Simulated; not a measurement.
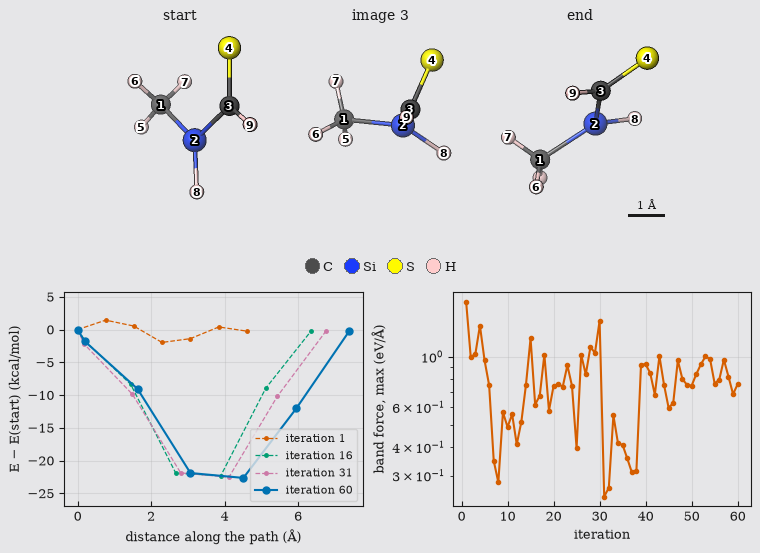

A nudged-elastic-band calculation for C$_{2}$H$_{5}$SSi (charge +1). Images are numbered from 0 (start) to 6 (end). The plot follows the band through its iterations. A ball-and-stick model, seen from a free direction.

The calculation used an electronic-structure code, RKS PBE/cc-pVDZ. Settings: 5 movable images; climbing image; force threshold 0.05 eV/Å; iteration limit 60; starting path by image-dependent pair potential; end points as typed, not relaxed.

### Judge this run.

The result isn't final. The band hadn't converged when the run stopped after 60 iterations. The largest component of the band force went from 1.8 to 0.76 eV/Å. The end points weren't relaxed, so energies relative to them aren't barriers between minima. The first iteration put the highest image at 1.4 kcal/mol. Relative to the start the highest point is image 0 at 0.0 kcal/mol and the end lies at −0.2 kcal/mol, but the profile dips to −22.6 kcal/mol at image 4 on the way, so there may be an intermediate minimum, or an end is no minimum.

Cost: the PBE/cc-pVDZ path search behind this (9 atoms in its input) lasted 14 min of wall time on one thread of Intel Xeon at 2.7 GHz, with a peak memory of 0.14 GiB. The host was shared with other jobs. The program was a development build.
